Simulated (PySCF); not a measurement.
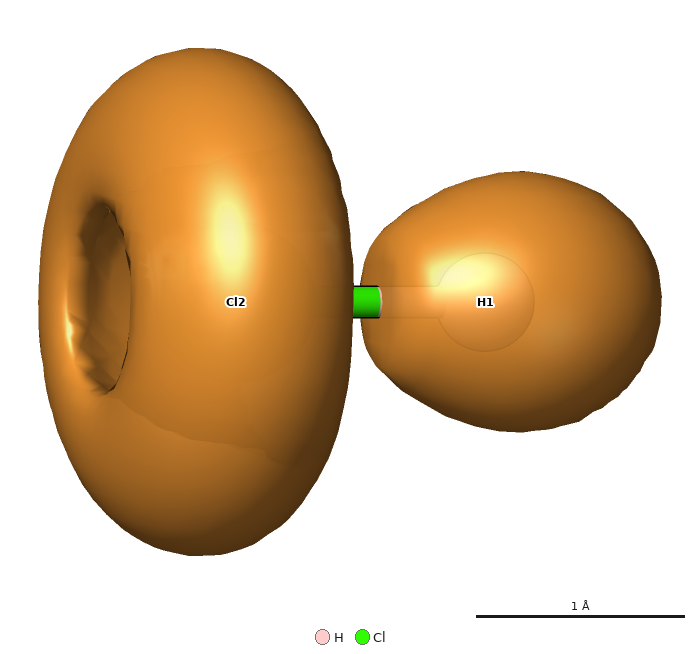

*HCl. Isosurface of the electron localisation function at 0.85 (orange), seen from one side. Only the valence region is drawn (cores and ρ < 0.01 e/Å³ removed).*

All numbers below come from PBE0/def2-TZVPPD, non-relativistic Hamiltonian with scalar-relativistic core potentials where named, at a bond length of 1.279 Å (PySCF 2.14.0).

```xyz
2

H     0.0000    0.0000   -1.2432
Cl    0.0000    0.0000    0.0358
```

> Describe the localisation domains.

The surface consists of one region around a hydrogen nucleus and one ring or bowl of non-bonding electrons around Cl.

Values along some short contacts:
Cl–H (1.28 Å): the ELF climbs to about 1 towards the hydrogen, as it does in any bond to H.
